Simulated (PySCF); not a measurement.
## Spin–spin coupling calculation of CH$_{4}$F$_{2}$OSi

The run: spin–spin coupling calculation of CH$_{4}$F$_{2}$OSi. Method and program: PBE0/6-311G** indirect spin-spin coupling, non-relativistic, gas phase (PySCF 2.14.0).

The geometry comes from this level: GFN2-xTB.

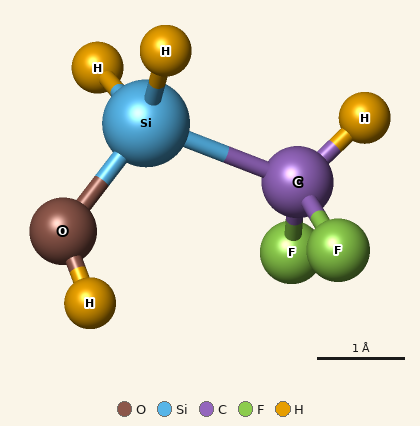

Fig. 1: The structure (ball-and-stick view, seen at a tilt).

## Input file
```
{"job": {"kind": "j", "xc": "PBE0", "basis": "6-311G**"}, "charge": 0, "multiplicity": 1}
O     -1.361463     0.391562     1.164118
Si    -0.851734    -0.316944    -0.190057
C      1.064775    -0.050081    -0.339841
F      1.343036     1.290487    -0.294121
F      1.719872    -0.593666     0.726076
H     -0.940909     1.154714     1.556390
H     -1.412037     0.309695    -1.383291
H     -1.095845    -1.737920    -0.021283
H      1.547867    -0.441853    -1.243169
```

The first line tells a small driver script what to run in PySCF; the rest is the geometry in Å.

Run as:
```bash
OMP_NUM_THREADS=1 python <driver script> task.json out
```

## The program's output
```
coarse grid: 8448 points
cycle   1  E = -604.4203769085  dE =  5.525e-01  |g| = 9.593e-01  |ddm| = 2.276e+00
cycle   2  E = -604.1732131210  dE =  2.472e-01  |g| = 1.530e+00  |ddm| = 1.644e+00
cycle   3  E = -604.5701521020  dE = -3.969e-01  |g| = 7.519e-02  |ddm| = 1.171e+00
cycle   4  E = -604.5709833272  dE = -8.312e-04  |g| = 4.566e-02  |ddm| = 8.539e-02
cycle   5  E = -604.5712771497  dE = -2.938e-04  |g| = 1.031e-02  |ddm| = 3.034e-02
cycle   6  E = -604.5712933390  dE = -1.619e-05  |g| = 2.050e-03  |ddm| = 6.708e-03
cycle   7  E = -604.5712941425  dE = -8.035e-07  |g| = 4.786e-04  |ddm| = 1.772e-03
final grid: 79040 points
cycle   8  E = -604.5896378440  dE = -3.589e-05  |g| = 6.747e-03  |ddm| = 1.421e-02
cycle   9  E = -604.5896292947  dE =  8.549e-06  |g| = 9.723e-03  |ddm| = 9.613e-03
cycle  10  E = -604.5896459236  dE = -1.663e-05  |g| = 6.455e-04  |ddm| = 5.981e-03
cycle  11  E = -604.5896459835  dE = -5.997e-08  |g| = 2.375e-04  |ddm| = 6.107e-04
cycle  12  E = -604.5896459952  dE = -1.168e-08  |g| = 4.342e-05  |ddm| = 1.981e-04
cycle  13  E = -604.5896459954  dE = -2.244e-10  |g| = 2.226e-05  |ddm| = 3.344e-05
```

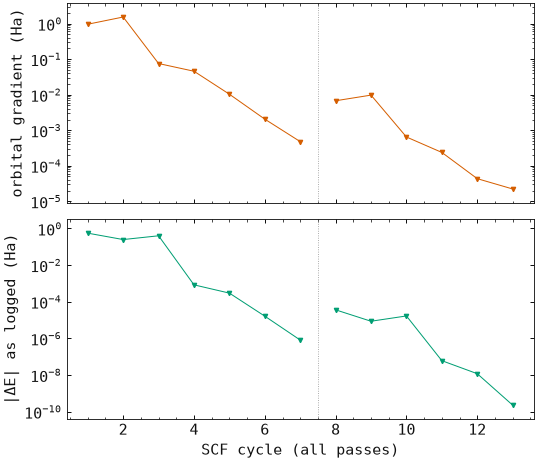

Fig. 2: Convergence of the self-consistent field: orbital gradient and size of the energy change against the SCF cycle. The dotted line marks the change from a coarse to the final integration grid. The first 7 cycles use a coarse grid, the final grid takes over at cycle 8, and the field converges after 13 cycles in all.

```
converged SCF energy = -604.5896459954

Indirect spin-spin couplings (Hz)
  i      j    bonds     total        FC       PSO       DSO        SD
  0 O    1 Si   1    -23.570   -17.317    -6.611     0.043     0.315
  0 O    2 C    2     -1.113    -0.860    -0.045     0.004    -0.213
  0 O    3 F    3      0.407     0.347     0.020     0.020     0.021
  0 O    4 F    3     -0.400    -0.080    -0.316     0.025    -0.029
  0 O    5 H    1    -92.408   -79.329   -11.675    -0.499    -0.905
  0 O    6 H    2     -6.163    -6.355    -0.054     0.227     0.020
  0 O    7 H    2    -15.630   -15.784    -0.038     0.155     0.037
  0 O    8 H    3     -0.226    -0.377    -0.115     0.282    -0.016
  1 Si   2 C    1    -61.272   -59.828     0.704    -0.156    -1.992
  1 Si   3 F    2    -23.470   -24.869     3.376    -0.003    -1.974
  1 Si   4 F    2    -24.312   -23.738     2.184     0.006    -2.764
  1 Si   5 H    2     -2.095    -2.851     0.304     0.613    -0.161
  1 Si   6 H    1   -195.633  -196.305     1.093    -0.351    -0.070
  1 Si   7 H    1   -212.050  -212.718     1.123    -0.354    -0.102
  1 Si   8 H    2    -14.727   -14.674    -0.024     0.064    -0.093
  2 C    3 F    1   -285.213  -299.347    -1.421     1.043    14.512
  2 C    4 F    1   -293.012  -302.790    -4.761     1.037    13.501
  2 C    5 H    3      1.301     1.396    -0.113     0.085    -0.068
  2 C    6 H    2     13.766    13.783    -0.118     0.062     0.039
  2 C    7 H    2      9.963     9.998    -0.083     0.006     0.042
  2 C    8 H    1    152.243   151.307    -0.671     1.429     0.179
  3 F    4 F    2    371.479    52.852   203.617    -0.416   115.427
  3 F    5 H    4     -0.393    -0.023    -1.387     1.100    -0.083
  3 F    6 H    3     -1.660    -2.212     0.957    -0.056    -0.349
  3 F    7 H    3     15.986    17.295     0.417    -1.833     0.107
  3 F    8 H    2     43.131    45.506     2.019    -0.752    -3.642
  4 F    5 H    4     -0.284     0.065    -0.318     0.140    -0.172
  4 F    6 H    3     17.168    18.447     0.384    -1.779     0.116
  4 F    7 H    3     -1.174    -1.593     0.726    -0.019    -0.288
  4 F    8 H    2     42.892    45.563     1.770    -0.788    -3.653
  5 H    6 H    3     -1.509    -0.704     1.325    -2.127    -0.004
  5 H    7 H    3      7.433     8.605     2.419    -3.573    -0.017
  5 H    8 H    4     -0.687    -0.205     1.326    -1.818     0.009
  6 H    7 H    2     15.708    17.170     1.038    -2.531     0.031
  6 H    8 H    3     -0.827    -0.887     0.149    -0.122     0.033
  7 H    8 H    3     -0.955    -0.848     0.348    -0.472     0.017
```

## Results in brief

```csv
quantity,value
outcome,converged
total energy,−604.589646 hartree
HOMO,−8.30 eV
LUMO,0.09 eV
dipole moment,1.27 D
hardware,"1 CPU thread, shared host"
wall time,17 s
peak memory,0.61 GiB
```

## Notes

Settings chosen away from the usual ones: PBE0/6-311G**.

Hardware used: one thread of Arm Neoverse V1. The machine was shared with other jobs.
